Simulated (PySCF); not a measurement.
## Electronic structure of C7H11OP2 (SMILES COc1c[p-]c(C(C)C)p1) (charge −1) in real space

Input file:

```
{"job": {"kind": "nmr", "xc": "PBE0", "basis": "pcSseg-1"}, "charge": -1, "multiplicity": 1}
C      3.941288    -0.073628    -0.774884
O      3.429094     0.358061     0.444912
C      2.041967     0.314432     0.528850
C      1.440406     0.743099     1.683334
P     -0.300074     0.676156     1.752431
C     -0.465022     0.024940     0.150222
C     -1.805058    -0.288809    -0.464019
C     -2.540386    -1.350966     0.352379
C     -2.658314     0.974524    -0.569767
P      0.992386    -0.261721    -0.759219
H      3.674131    -1.121441    -0.971040
H      3.549770     0.529880    -1.605511
H      5.027778     0.028315    -0.722281
H      2.022012     1.109514     2.518928
H     -1.628208    -0.681931    -1.475725
H     -3.513596    -1.582019    -0.085946
H     -1.948021    -2.263035     0.397348
H     -2.683771    -0.985320     1.367967
H     -2.151443     1.717484    -1.182777
H     -3.633064     0.756987    -1.011248
H     -2.800797     1.392422     0.425575
```

Command:

```sh
OMP_NUM_THREADS=1 python probes_run.py task.json out
```

Geometry: GFN2-xTB.

These are results of PySCF, PBE0/pcSseg-1, SCF density, gas phase, non-relativistic, not measurements.

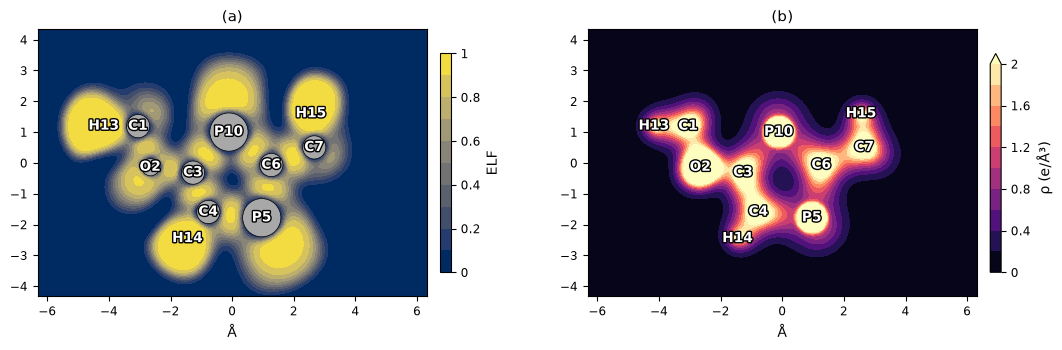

Figure 1. (a) electron localisation function; (b) total electron density on the plane of atoms C4, C3 and P10. Grey discs cover the atomic cores in the ELF map.

What do the fields say about this system?

- The section cuts through C, O, P and H sites.
- C–C (1.37 Å): ρ at the midpoint is about 2.1 e/Å³; the ELF peaks at about 0.95 between the atoms; a covalent bond.
- C–O (1.39 Å): the density is about 2.1 e/Å³ at the midpoint, with its minimum of 1.8 e/Å³ about 0.5 Å from C; the ELF peaks at about 0.90 between the atoms, as expected for a polar covalent bond.
- C–P (1.74 Å): ρ at the midpoint is about 1.2 e/Å³; the ELF peaks at about 0.90 between the atoms: localised, covalent bonding.
- C–H (1.08 Å): the density is about 1.9 e/Å³ at the midpoint; the ELF climbs to about 1 towards the hydrogen, as it does in any bond to H: a covalent bond by its length.
- C–C (1.51 Å): ρ at the midpoint is about 1.7 e/Å³; the ELF peaks at about 0.95 between the atoms: a covalent bond.
- The ELF also peaks beside P5, O2 and P10, away from the bonds: lone-pair regions.

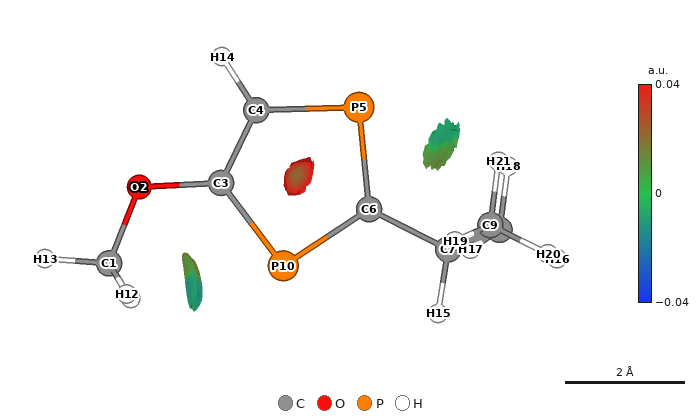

Figure 2. Non-covalent interaction (NCI) plot: the surface where the reduced density gradient is 0.5, for densities under 0.05 a.u., coloured by sign(λ₂)ρ; seen across its widest extent.

Identify the weak interactions.

- Between P10 on one side and C1 and H12 on the other: a weak contact, attractive (blue-green) on one side and crowded (olive to red) on the other
- Near H21, C9 and P5: mostly steric crowding (olive to red)
- Near H18, C8 and P5: mostly steric crowding (olive to red)
- Inside the ring or cage of C3, C4, P5, C6 and P10: steric crowding (red)

Time and hardware: the PBE0/pcSseg-1 NMR shielding run behind this (21 atoms in its input) took 75 s of wall time on one thread of Arm Neoverse V1, with a peak memory of 1.1 GiB. The host was shared, so the time is rough.
